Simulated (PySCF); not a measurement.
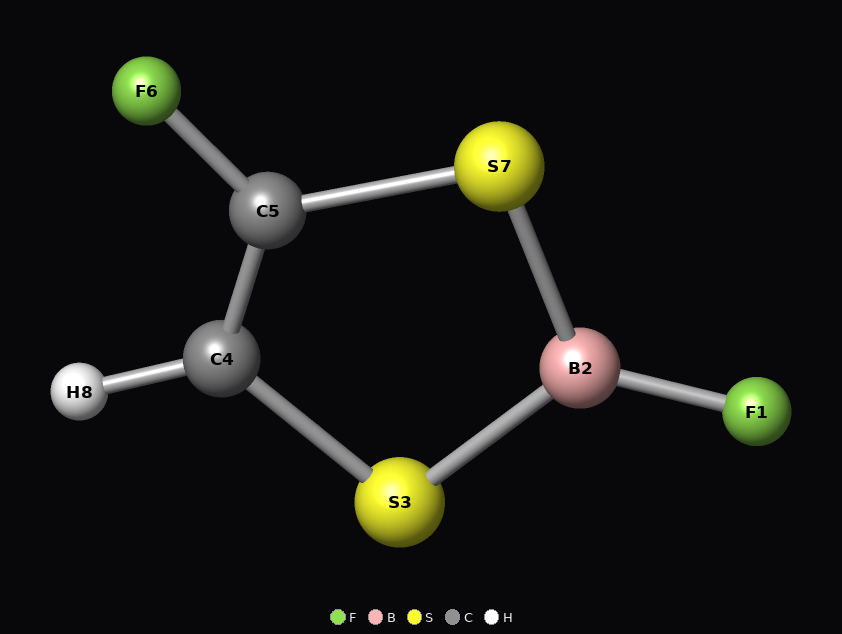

The geometry was computed by an optimisation with PBE0-D3(BJ)/def2-SVP. No frequency run is at hand to confirm it as a minimum. Properties computed with delta-SCF UKS SCAN, pcX-2 on the ionised atom, pcseg-1 elsewhere, spin-free X2C (PySCF 2.14.0).

Give the core-electron binding energies (to vacuum; p and d levels without spin–orbit splitting) of F1 1s, B2 1s, S3 1s, S3 2p, C4 1s, C5 1s, F6 1s, S7 1s, S7 2p.

```csv
atom,level,binding energy (eV)
F1,1s,693.5
B2,1s,198.1
S3,1s,2478.1
S3,2p,170.6
C4,1s,291.4
C5,1s,293.7
F6,1s,693.8
S7,1s,2478.2
S7,2p,170.7
```

Timing: the PySCF run behind this (8 atoms in its input) took 68 s of wall time on one thread of Arm Neoverse N1, with a peak memory of 0.49 GiB. The host was shared, so the time is rough.
